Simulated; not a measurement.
# Where La sits on Cu(100)

La atoms on one face of a Cu(100) slab of four planes, one for every four atoms of the outermost plane. The atoms were relaxed with PBE. Deeper planes are drawn paler.

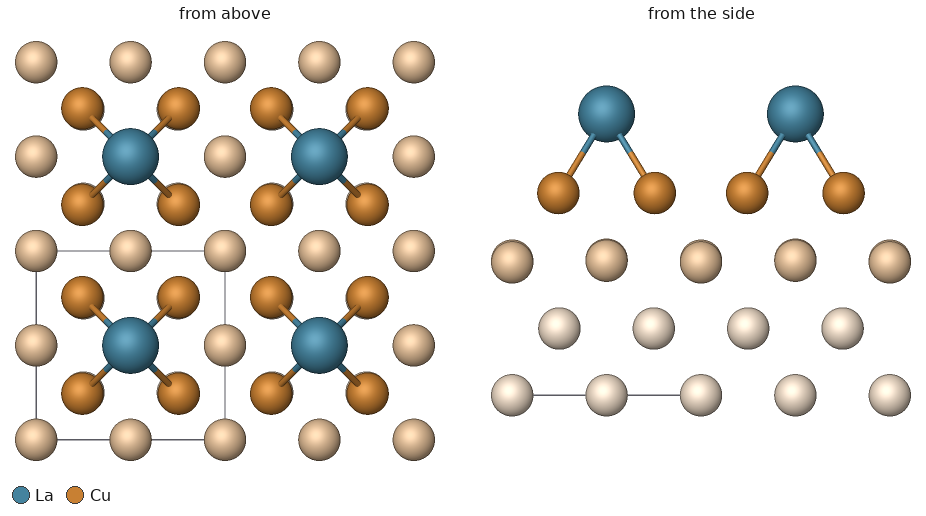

Each La sits in a hollow between four atoms, 2.14 Å above the outermost plane of Cu, with La–Cu distances of 2.82 Å. Whether another site would be lower in energy isn't told by this run.

Measured cost: 7.7 min on 4 threads of Arm Neoverse V1, shared host (relaxation of atoms and DOS, PBE, LaCu16, 17 atoms, k-mesh 6×6×1, cutoff 420 eV).
